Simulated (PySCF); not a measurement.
**NMR shielding calculation, with input and output: C5H3F3S**

System: C5H3F3S, SMILES FC(F)(F)c1ccsc1.
Method: GIAO PBE0/ANO-RCC-VDZP NMR shielding, non-relativistic, IEF-PCM benzene (PySCF 2.14.0).

The geometry comes from this level: GFN2-xTB. It belongs to a series of runs on one base structure; here: solvent benzene; PBE0/ANO-RCC-VDZP; grid level 1. Figures and captions count atoms from 1; the log counts them from 0 in places.

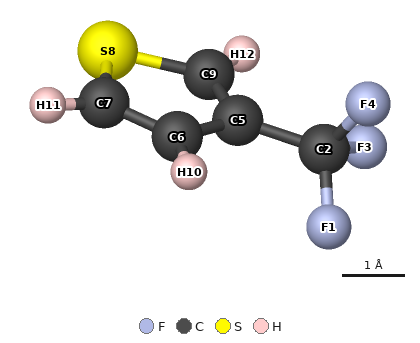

The structure as given in the input (ball-and-stick view, seen at a tilt; atoms are numbered from 1 in the order of the input).

## Input
```
{"job": {"kind": "nmr", "xc": "PBE0", "basis": "ANO-RCC-VDZP", "solvent": "benzene", "pop": true, "grid": 1}, "charge": 0, "multiplicity": 1}
F     -1.753461    -1.609887     0.648720
C     -1.635833    -0.397093     0.083765
F     -2.450280     0.425394     0.761636
F     -2.160797    -0.511330    -1.152832
C     -0.223781     0.081848     0.056798
C      0.867227    -0.756453    -0.287605
C      2.045238    -0.086175    -0.259101
S      1.844398     1.562757     0.180513
C      0.154394     1.363036     0.331191
H      0.758918    -1.796620    -0.534111
H      3.025703    -0.462392    -0.470328
H     -0.470527     2.186230     0.615327
```

The first line tells a small driver script what to run in PySCF; the rest is the geometry in Å.

Run on 1 CPU thread, shared host.

Run as:
```bash
OMP_NUM_THREADS=1 python <driver script> task.json out
```

## The program's output
```
final grid: 55536 points
cycle   1  E = -889.1686225632  dE =  1.827e+00  |g| = 8.736e-01  |ddm| = 5.134e+00
cycle   2  E = -889.0259461335  dE =  1.427e-01  |g| = 1.293e+00  |ddm| = 1.376e+00
cycle   3  E = -889.3104668764  dE = -2.845e-01  |g| = 5.848e-02  |ddm| = 8.219e-01
cycle   4  E = -889.3107031036  dE = -2.362e-04  |g| = 4.736e-02  |ddm| = 1.044e-01
cycle   5  E = -889.3112524289  dE = -5.493e-04  |g| = 1.018e-02  |ddm| = 5.809e-02
cycle   6  E = -889.3112793857  dE = -2.696e-05  |g| = 2.779e-03  |ddm| = 1.388e-02
cycle   7  E = -889.3112812594  dE = -1.874e-06  |g| = 6.264e-04  |ddm| = 3.050e-03
cycle   8  E = -889.3112813409  dE = -8.155e-08  |g| = 2.424e-04  |ddm| = 8.207e-04
cycle   9  E = -889.3112813550  dE = -1.409e-08  |g| = 7.899e-05  |ddm| = 3.203e-04
cycle  10  E = -889.3112813566  dE = -1.586e-09  |g| = 2.646e-05  |ddm| = 1.075e-04
cycle  11  E = -889.3112813568  dE = -1.532e-10  |g| = 1.325e-05  |ddm| = 3.501e-05
converged SCF energy = -889.3112813568

GIAO shielding tensors (ppm)
atom      isotropic    diamagn.    paramagn.     s11        s22        s33       span
  0 F      259.434     470.233    -210.799    187.135    244.188    346.979    159.844
  1 C       56.167     243.686    -187.519     50.003     53.020     65.477     15.473
  2 F      270.455     469.355    -198.899    195.906    261.496    353.964    158.057
  3 F      243.895     470.115    -226.220    160.116    234.446    337.122    177.006
  4 C       57.174     252.046    -194.872    -10.056     46.616    134.960    145.016
  5 C       64.670     250.345    -185.676    -17.179     49.117    162.070    179.249
  6 C       58.306     249.978    -191.671    -26.992     51.257    150.655    177.647
  7 S      346.949    1071.178    -724.229    226.806    367.176    446.866    220.060
  8 C       56.704     250.558    -193.854    -30.122     45.397    154.837    184.959
  9 H       23.974      32.078      -8.104     20.428     24.277     27.216      6.788
 10 H       23.881      30.461      -6.579     20.745     24.399     26.501      5.757
 11 H       23.440      31.928      -8.488     19.875     23.645     26.799      6.925
```

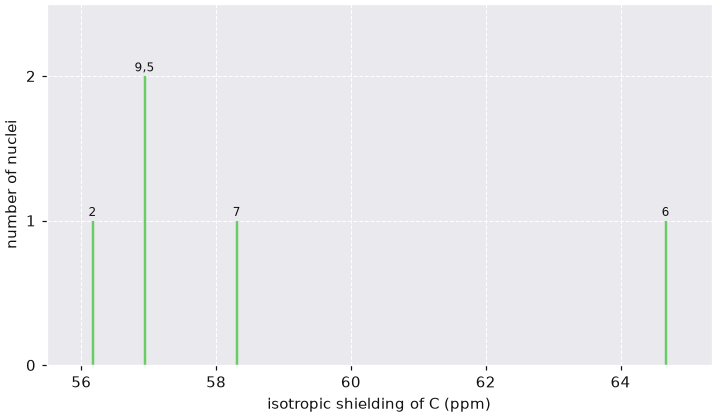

Isotropic shieldings of the carbon nuclei in this fixed geometry, labelled by atom number; shielding grows to the right, so chemical shift grows to the left. The least shielded is C2 (56.2 ppm), the most shielded C6 (64.7 ppm).

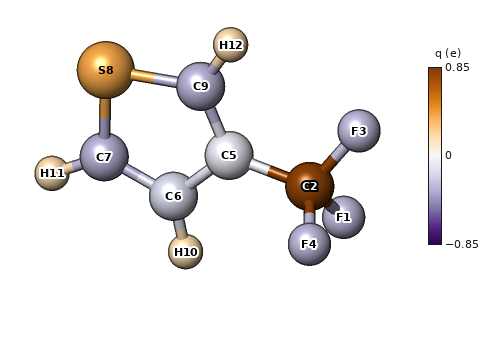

IAO charges, as the colour of each atom (ball-and-stick view, seen at a tilt; atoms are numbered from 1 in the order of the input). By element: F −0.29, C −0.32 to +0.81, S +0.39 and H +0.18 to +0.20 e.

## Results in brief

```tsv
quantity	value
outcome	converged
total energy	−889.311281 hartree
HOMO	−7.39 eV
LUMO	−0.82 eV
dipole moment	3.08 D
isotropic shielding, F	243.9 to 270.5 ppm
isotropic shielding, C	56.2 to 64.7 ppm
isotropic shielding, S	346.9 ppm
isotropic shielding, H	23.4 to 24.0 ppm
wall time	26 s
peak memory	0.9 GiB
```

## Notes

Settings chosen away from the usual ones: solvent benzene; PBE0/ANO-RCC-VDZP; grid level 1.

Hardware: one thread of Arm Neoverse V2. The machine was shared with other jobs.
